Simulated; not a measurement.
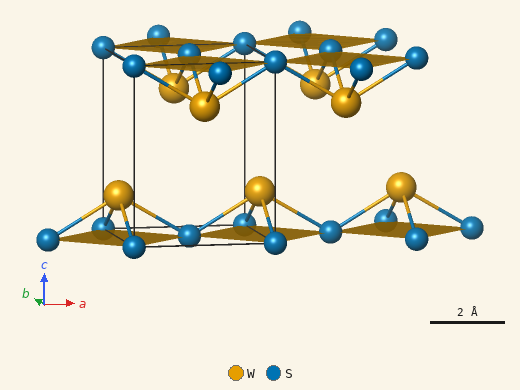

Figure 1. The structure as given in the input (polyhedral view of the cell of the calculation, repeated 2 × 1 × 1, seen slightly off an axis; polyhedra are completed across the faces of the cell).

# Single-point calculation of WS

System: WS (4 atoms in the cell).
Method: DFT PBE, scalar-relativistic, plane waves, PAW, spin-polarised.

The structure was made by swapping elements on the sites of another compound; it need not be a known phase. It belongs to a series of runs on one base structure; here: litharge type (P4/nmm, No. 129). Figures and captions count atoms from 1; the log counts them from 0 in places.

## The input
```yaml
crystal:
  lattice:
    - [3.9388880824, 0.0, 0.0]
    - [0.0, 3.9388880824, 0.0]
    - [0.0, 0.0, 4.9771276041]
  atoms:
    - { symbol: W, position: [0.0, 0.5, 0.2351] }
    - { symbol: W, position: [0.5, 0.0, 0.7649] }
    - { symbol: S, position: [0.0, 0.0, 0.0] }
    - { symbol: S, position: [0.5, 0.5, 0.0] }
basis:
  ecutwfc: 420
kpoints:
  mp_grid: { grid: [4, 4, 4] }
hamiltonian:
  xc: pbe
scf:
  occupations: { method: gaussian, width: 0.1 }
  lower_state_search: "off"
output:
  forces: true
  stress: true
  eigenvalues: true
  populations: true
magnetization:
  spin_polarized: true
```

Machine: 1 thread of Intel Xeon (Sapphire Rapids), 32 GiB of memory available, shared host.

Run as:
```bash
dft run input.yaml --threads 1 --pin off --max-ram 2560MiB --backend cpu --events-out ev --progress --plain --runs-dir out
```

## What the program printed
```
band count auto-derived: 28 (N_el = 40.0; filled up to band 20; 24 by the electrons, moments and atoms)
Engine: dft, x86_64-unknown-linux-gnu
Pseudopotentials: kind: paw
Pseudopotential: W, paw, valence charge 14, recommended cutoff 420 eV (normal), W.paw
Pseudopotential: S, paw, valence charge 6, recommended cutoff 420 eV (normal), S.paw
Functional definition: PBE
  parameter kappa = 0.804
  parameter beta = 0.06672455060314922
  exchange = pbe_x(kappa = kappa, mu = beta*pi^2/3)
  correlation = pbe_c(beta = beta)
Crystal: 4 atoms, lattice volume = 77.219 Å³
Basis set: ecut = 420 eV, 1521 PW (Γ), exchange–correlation on 54×54×72 points (8 copies of the dense FFT grid, shifted against one another)
Bands: 28, of which v1, the nominal top of the filled ones, is band 20 counted from 1 (19 counted from 0)
Symmetry: 16 space group operations
Space group: P4/nmm (ITA 129), of the structure as read, at distance tolerance 4.3e-5 Å
k-points: 18 of 64
Non-local potential: W, projectors of the file, l = 0: 3, l = 1: 2, l = 2: 2, l = 3: 1
Non-local potential: S, projectors of the file, l = 0: 2, l = 1: 2, l = 2: 2
PAW form: soft (Blöchl's): semilocal exchange-correlation on the pseudo side does not see the compensation charge
PAW one-centre angular grid: W, 590 points (default); XC on 64 Gauss nodes
PAW one-centre angular grid: S, 110 points (default); XC on 64 Gauss nodes
Initial density: superposition of atomic densities (chi_scale 0.1, normalization cell, long waves kept (reshape's long-wave potential 0.00 eV rms))
Initial wavefunctions: pseudopotential atomic-orbital guess
Functional: x = pbe(κ = 0.804, μ = 0.2195149727645171), c = pbe(β = 0.06672455060314922)
SCF iter   1: F=—  HF=-22569.660732 eV  |F-HF|=—  |Δ(HF+E_count)|=         —  Δρ=2.34e-2 (↑2.34e-2 ↓2.34e-2)  dr2=1.68e0  dr2_m=0.00e0  M=0.000 μB ∫|m|=0.000 μB  β_m=0.30  ethr=3.10e-3  ⟨swp⟩=6.1  Hψ=2410  notcnv=0
preconditioner: auto → Kerker (q_TF=auto, 2.445 Å⁻¹)  [metal: Δε(μ)=0.036 eV  Ē_g=8.660 eV  σ=0.100 eV  W_gap=0.20  n_scr=18 (ndim 8)  ℏωp=20.7 eV  f_vac=0.000  D(μ)=4.72/eV (n_scr^D=40)]
spin=Collinear: Kerker preconditioning applied to the charge; magnetization (m = ρ↑ − ρ↓) channel mixes plain (no charge-response kernel on spin).
SCF iter   2: F=—  HF=-22567.165960 eV  |F-HF|=—  |Δ(HF+E_count)|=    2.49e0  Δρ=4.88e-2 (↑4.88e-2 ↓4.59e-2)  dr2=9.57e-1  dr2_m=1.39e0  M=4.401 μB ∫|m|=4.401 μB  ethr=3.10e-3  ⟨swp⟩=1.0  Hψ=648  notcnv=0
Mixer restart at iter 2: flushing history
SCF iter   3: F=—  HF=-22569.197302 eV  |F-HF|=—  |Δ(HF+E_count)|=         —  Δρ=2.44e-2 (↑2.22e-2 ↓2.44e-2)  dr2=1.04e0  dr2_m=1.71e-1  M=2.592 μB ∫|m|=2.648 μB  β_m=0.30  ethr=2.39e-3  ⟨swp⟩=4.0  Hψ=2290  notcnv=0  defer=7
SCF iter   4: F=—  HF=-22569.199781 eV  |F-HF|=—  |Δ(HF+E_count)|=   2.48e-3  Δρ=1.90e-2 (↑1.74e-2 ↓1.90e-2)  dr2=5.88e-1  dr2_m=1.13e-1  M=2.376 μB ∫|m|=2.448 μB  β_m=0.64  ethr=2.39e-3  ⟨swp⟩=1.2  Hψ=1310  notcnv=0  defer=30
SCF iter   5: F=—  HF=-22569.285805 eV  |F-HF|=—  |Δ(HF+E_count)|=   8.60e-2  Δρ=4.07e-3 (↑4.07e-3 ↓3.22e-3)  dr2=7.46e-3  dr2_m=7.07e-3  M=1.723 μB ∫|m|=1.809 μB  β_m=0.80  ethr=1.47e-3  ⟨swp⟩=2.4  Hψ=1429  notcnv=0  defer=45
SCF iter   6: F=—  HF=-22569.297147 eV  |F-HF|=—  |Δ(HF+E_count)|=   1.13e-2  Δρ=2.42e-3 (↑2.42e-3 ↓2.33e-3)  dr2=1.95e-3  dr2_m=3.49e-3  M=1.618 μB ∫|m|=1.690 μB  β_m=0.90  ethr=1.86e-5  ⟨swp⟩=2.5  Hψ=1857  notcnv=0  defer=68
SCF iter   7: F=—  HF=-22569.308988 eV  |F-HF|=—  |Δ(HF+E_count)|=   1.18e-2  Δρ=1.95e-3 (↑1.95e-3 ↓1.86e-3)  dr2=8.37e-5  dr2_m=2.54e-3  M=1.347 μB ∫|m|=1.402 μB  β_m=0.95  ethr=4.87e-6  ⟨swp⟩=2.1  Hψ=1681  notcnv=0  defer=68
SCF iter   8: F=—  HF=-22569.317662 eV  |F-HF|=—  |Δ(HF+E_count)|=   8.67e-3  Δρ=1.83e-3 (↑1.75e-3 ↓1.83e-3)  dr2=2.89e-4  dr2_m=2.20e-3  M=1.068 μB ∫|m|=1.116 μB  β_m=0.98  ethr=2.09e-7  ⟨swp⟩=3.2  Hψ=2226  notcnv=0  defer=70
SCF iter   9: F=—  HF=-22569.322941 eV  |F-HF|=—  |Δ(HF+E_count)|=   5.28e-3  Δρ=1.47e-3 (↑1.47e-3 ↓1.46e-3)  dr2=2.75e-4  dr2_m=1.47e-3  M=0.886 μB ∫|m|=0.928 μB  β_m=0.35  ethr=2.09e-7  ⟨swp⟩=3.1  Hψ=2054  notcnv=0  defer=70
SCF iter  10: F=—  HF=-22569.327961 eV  |F-HF|=—  |Δ(HF+E_count)|=   5.02e-3  Δρ=1.21e-3 (↑1.21e-3 ↓1.09e-3)  dr2=2.59e-4  dr2_m=8.04e-4  M=0.654 μB ∫|m|=0.689 μB  β_m=0.28  ethr=2.09e-7  ⟨swp⟩=3.1  Hψ=2111  notcnv=0  defer=72
SCF iter  11: F=—  HF=-22569.332195 eV  |F-HF|=—  |Δ(HF+E_count)|=   4.23e-3  Δρ=1.16e-3 (↑1.00e-3 ↓1.16e-3)  dr2=5.30e-4  dr2_m=5.49e-4  M=0.359 μB ∫|m|=0.390 μB  β_m=1.00  ethr=2.09e-7  ⟨swp⟩=3.1  Hψ=2213  notcnv=0  defer=72
SCF iter  12: F=—  HF=-22569.331937 eV  |F-HF|=—  |Δ(HF+E_count)|=   2.58e-4  Δρ=3.37e-3 (↑1.56e-3 ↓3.37e-3)  dr2=1.09e-2  dr2_m=1.20e-3  M=-0.312 μB ∫|m|=0.324 μB  β_m=1.00  ethr=2.09e-7  ⟨swp⟩=4.3  Hψ=2890  notcnv=0  defer=72  recentre
SCF iter  13: F=—  HF=-22569.331349 eV  |F-HF|=—  |Δ(HF+E_count)|=   5.89e-4  Δρ=2.68e-3 (↑1.01e-3 ↓2.68e-3)  dr2=5.23e-3  dr2_m=1.14e-3  M=-0.259 μB ∫|m|=0.269 μB  β_m=1.00  ethr=2.09e-7  ⟨swp⟩=2.1  Hψ=1903  notcnv=0  defer=66
SCF iter  14: F=—  HF=-22569.334456 eV  |F-HF|=—  |Δ(HF+E_count)|=   3.11e-3  Δρ=9.27e-4 (↑9.27e-4 ↓4.90e-4)  dr2=4.30e-4  dr2_m=2.89e-4  M=0.188 μB ∫|m|=0.201 μB  β_m=1.00  ethr=2.09e-7  ⟨swp⟩=4.4  Hψ=2874  notcnv=0  defer=66
SCF iter  15: F=—  HF=-22569.334839 eV  |F-HF|=—  |Δ(HF+E_count)|=   3.83e-4  Δρ=9.91e-4 (↑3.56e-4 ↓9.91e-4)  dr2=5.10e-4  dr2_m=2.23e-4  M=-0.026 μB ∫|m|=0.055 μB  β_m=1.00  ethr=2.09e-7  ⟨swp⟩=3.1  Hψ=2134  notcnv=0  defer=66
Mixer restart at iter 15: flushing history
SCF iter  16: F=—  HF=-22569.335579 eV  |F-HF|=—  |Δ(HF+E_count)|=         —  Δρ=2.50e-4 (↑2.50e-4 ↓2.50e-4)  dr2=1.37e-4  dr2_m=0.00e0  M=0.000 μB ∫|m|=0.000 μB  β_m=1.00  ethr=2.09e-7  ⟨swp⟩=5.8  Hψ=1623  notcnv=0  defer=24
SCF iter  17: F=—  HF=-22569.335545 eV  |F-HF|=—  |Δ(HF+E_count)|=   3.38e-5  Δρ=5.94e-5 (↑5.94e-5 ↓5.94e-5)  dr2=5.70e-6  dr2_m=0.00e0  M=0.000 μB ∫|m|=0.000 μB  β_m=0.96  ethr=2.09e-7  ⟨swp⟩=2.3  Hψ=941  notcnv=0  defer=24
SCF iter  18: F=—  HF=-22569.335544 eV  |F-HF|=—  |Δ(HF+E_count)|=   7.16e-7  Δρ=1.55e-5 (↑1.55e-5 ↓1.55e-5)  dr2=9.07e-7  dr2_m=0.00e0  M=0.000 μB ∫|m|=0.000 μB  β_m=0.98  ethr=1.42e-8  ⟨swp⟩=2.8  Hψ=857  notcnv=0  defer=24
SCF iter  19: F=—  HF=-22569.335544 eV  |F-HF|=—  |Δ(HF+E_count)|=   1.72e-7  Δρ=9.38e-6 (↑9.38e-6 ↓9.38e-6)  dr2=3.71e-7  dr2_m=0.00e0  M=0.000 μB ∫|m|=0.000 μB  β_m=0.92  ethr=2.27e-9  ⟨swp⟩=2.0  Hψ=622  notcnv=0  defer=24
SCF iter  20: F=-22569.335544 eV  HF=-22569.335544 eV  |F-HF|=3.21e-9  |Δ(HF+E_count)|=   2.70e-8  Δρ=2.58e-6 (↑2.58e-6 ↓2.58e-6)  dr2=2.58e-8  dr2_m=0.00e0  M=0.000 μB ∫|m|=0.000 μB  ethr=2.50e-10  ⟨swp⟩=7.6  Hψ=2216  notcnv=0
SCF 1 converged in 20 iterations: F = -22569.335544 eV  dr2 = 2.58e-8
  greatest PAW one-centre occupation: 0.999 electrons in one spin orbital (limit 2), on the W atom at site 1 (counted from 0), in its partial waves of l = 0
```

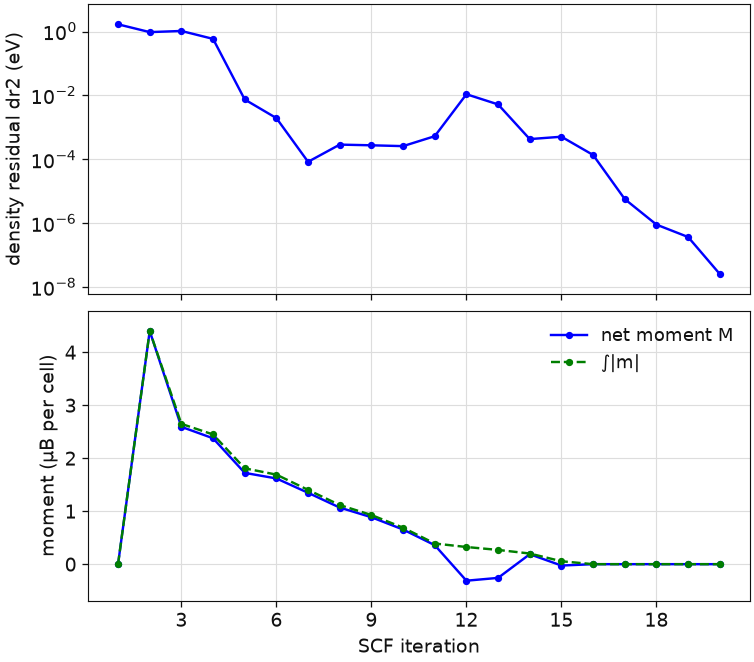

Figure 2. Convergence of the self-consistent field: density residual dr2 and magnetic moment against the SCF iteration. The residual falls unevenly and jumps up by a factor of two or more 3 times on the way down. The net moment starts and ends at 0.0 μB per cell, with excursions between −0.3 and 4.4 on the way, and ∫|m| falls to zero.

```
SCF converged after 20 iterations
Magnetization: 0.0000 μB (20.0000 up, 20.0000 down)
Absolute magnetization: 0.0000 μB (∫|ρ↑−ρ↓|)
Spin contamination: 0.0000 ħ² per cell (⟨S²⟩ above its minimum at these occupations)
Per-site moments (μB) at R_I (Å): [(0.0, 0.9449669135748877), (0.0, 0.9449669135748877), (0.0, 0.9449669135748877), (0.0, 0.9449669135748877)]
Free energy (F): -22569.335544 eV
Harris-Foulkes:  -22569.335544 eV  (|F-HF|=3.21e-9)
Internal energy: -22569.312611 eV  (E = F + TS)
E sigma→0 (E₀):  -22569.324078 eV
Entropy (-TS):   -0.022933 eV (-5.733 meV/atom)
Fermi energy:    12.618194 eV
--- Per-component energies (eV) ---
  E_band       = -387.847674
  E_kinetic    = 1127.099494
  E_local      = -2536.523756  (includes V_loc(G=0)·N_el)
  E_nonlocal   = 62.685038
  E_hartree    = 937.344269
  E_xc         = -728.489975
  E_vxc        = -653.320750  (∫ρ·V_xc dr)
  E_paw        = -18327.838898  (= ΣΔE_a)
  E_vpaw       = -262.474843  (= ΣTr[D̂ρ^β])
  E_aug_tail   = -0.000115  (compensation charges beyond the density's cutoff)
  E_ewald      = -3103.588669
  E_smearing   = -0.022933  (= −TS)
  E_closure    = 0.000000  (closes the sum)
  Σ components = -22569.335544   (vs F -22569.335544, Δ=0.00e0)
--- Forces (eV/Å), atoms counted from 1 ---
  atom   1  W      0.00000000     0.00000000     3.95964136
  atom   2  W      0.00000000     0.00000000    -3.95964136
  atom   3  S      0.00000000     0.00000000    -0.00000000
  atom   4  S     -0.00000000     0.00000000     0.00000000
  max |Σ_I F_I| component: 6.11e-16 eV/Å
--- Stress (GPa, compression-positive) ---
       11.758831       0.000000       0.000000
        0.000000      11.758831       0.000000
        0.000000       0.000000       7.045542
  P = ⅓ Tr σ = 10.1877 GPa (101.877 kbar)
--- Band table (eV; the first three rows and the last of 36) ---
  k-point 0 ↑: bands = ["-61.3761", "-61.3723", "-25.8337", "-25.8337", "-25.7874", "-25.7874", "-25.6122", "-25.5209", "-3.9386", "-0.8854", "4.9664", "4.9664", "5.2017", "6.7356", "9.7065", "9.7065", "10.6751", "10.8720", "12.3947", "12.4642", "13.2225", "14.3392", "14.3392", "14.4551", "16.0358", "16.0358", "18.6756", "19.2512"]
  k-point 1 ↑: bands = ["-61.3758", "-61.3726", "-25.8301", "-25.8301", "-25.7911", "-25.7911", "-25.6051", "-25.5289", "-3.8977", "-0.8704", "4.9445", "4.9599", "4.9599", "6.6057", "9.5735", "9.5735", "10.7598", "10.9632", "12.1752", "13.0497", "13.6221", "14.8683", "14.8683", "14.9229", "16.2065", "16.2065", "18.5913", "19.0199"]
  k-point 2 ↑: bands = ["-61.3753", "-61.3730", "-25.8255", "-25.8255", "-25.7956", "-25.7956", "-25.5959", "-25.5389", "-3.8558", "-0.8553", "4.7043", "4.9534", "4.9534", "6.4823", "9.4534", "9.4534", "11.0692", "11.1615", "11.7274", "12.8653", "15.0789", "15.4586", "15.5123", "15.5123", "16.5443", "16.5443", "17.9676", "17.9676"]
  k-point 17 ↓: bands = ["-61.3734", "-61.3734", "-25.8698", "-25.8698", "-25.8140", "-25.8140", "-25.5586", "-25.5586", "-1.9371", "-1.9371", "4.0503", "4.0503", "8.2830", "8.2830", "9.2474", "9.2474", "11.0753", "11.0753", "11.1801", "11.1801", "12.6857", "12.6857", "13.7305", "13.7305", "16.9973", "16.9973", "17.0880", "17.0880"]
--- Löwdin populations: 4 sites ---
  site symbol       q [e]    m [muB]
     0      W     13.9364     0.0000
     1      W     13.9364     0.0000
     2      S      5.7854     0.0000
     3      S      5.7854     0.0000
  spilling = 0.013910 (of n_electrons = 40.000000)
```

## File populations.tsv
```
# site	symbol	l	j	q_up	q_dn
# orbitals = lowdin
# n_electrons = 40.000000
# spilling = 0.013910
0	W	0_5S	-	0.991301	0.991301
0	W	0_6S	-	0.414413	0.414413
0	W	1_5P	-	2.990780	2.990780
0	W	2_5D	-	2.571692	2.571692
1	W	0_5S	-	0.991301	0.991301
1	W	0_6S	-	0.414413	0.414413
1	W	1_5P	-	2.990780	2.990780
1	W	2_5D	-	2.571692	2.571692
2	S	0_3S	-	0.797764	0.797764
2	S	1_3P	-	2.094946	2.094946
3	S	0_3S	-	0.797764	0.797764
3	S	1_3P	-	2.094946	2.094946
```

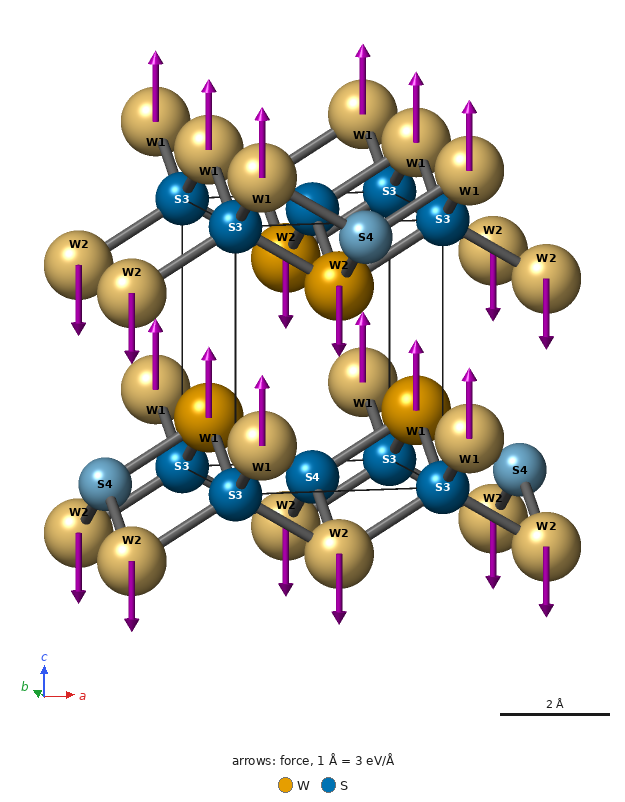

Figure 3. Forces on the atoms as pink arrows (ball-and-stick view of the cell of the calculation, seen slightly off an axis; neighbours outside the cell are drawn fainter; atoms are numbered from 1 in the order of the input). The largest act on W1, W2 (3.96 eV/Å). The geometry is not a stationary point of this energy.

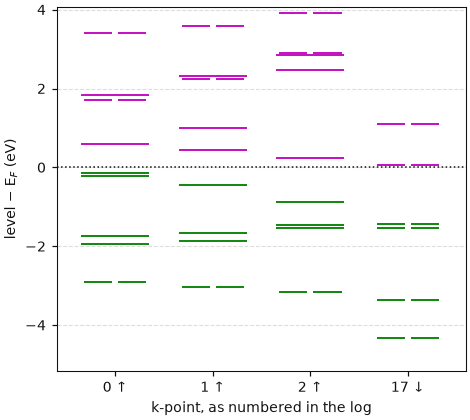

Figure 4. Kohn–Sham levels near the Fermi level (dotted) at the few k-points that the log prints; levels within 0.02 eV of each other stand side by side. The system is metallic on the full mesh.

## Key numbers

- outcome: converged
- space group (tolerance 0.01 Å): P4/nmm (129)
- electrons treated: 40
- free energy: −22569.3355 eV
- Fermi energy: 12.618 eV
- gap on the k-point mesh: none (metallic)
- net moment of the cell: 0.00 μB
- integrated absolute moment: 0.00 μB
- pressure: 10.19 GPa
- largest force (length of the vector): 3.960 eV/Å
- wall time: 4.1 s
- peak memory: 0.42 GiB

Warnings of the run: spin is on but no starting moments are given; the state was not tested for a lower one. Spin–orbit coupling is left out, which matters for W. The cell is under a pressure of 10.2 GPa at this level, so it is not at its equilibrium volume.
